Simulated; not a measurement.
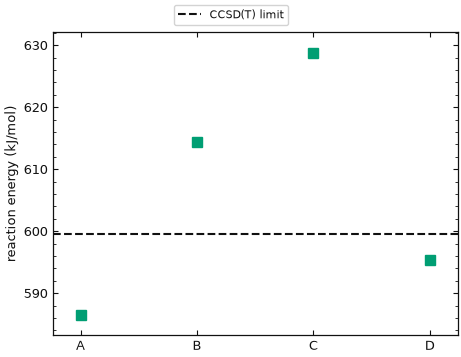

Electronic reaction energy of CH₇NO₂Si (CO[SiH](N)O) → NH₃O (NO) + CH₄OSi (CO[SiH]) [singlet] (SMILES in brackets) at several levels (functionals in def2-TZVPP unless a basis is named), isolated molecules at PBE0-D4 triple-zeta geometries, minima by their frequencies, no zero-point or thermal terms. The line is frozen-core CCSD(T) at the basis limit (MP2 extrapolated from triple and quadruple zeta, plus CCSD(T) less MP2 in a smaller set). B2PLYP and PBE-QIDH hold a correlation term that converges slowly with the basis, so part of the distance to the limit is basis error. No dispersion term is added to B2PLYP and PBE-QIDH. The distance of MP2/def2-QZVPP to the limit includes basis error. The limit lies 11.7 kJ/mol from CCSD(T)/def2-TZVPP, so the line itself is uncertain by a part of that.

The letters stand for B2PLYP, LDA (SPW92), MP2/def2-QZVPP and PBE-QIDH. Which is which?

Answer. A: B2PLYP (586.6 kJ/mol); B: PBE-QIDH (614.3 kJ/mol); C: MP2/def2-QZVPP (628.7 kJ/mol); D: LDA (SPW92) (595.3 kJ/mol).

Known limits of this run: one conformer of each flexible molecule.
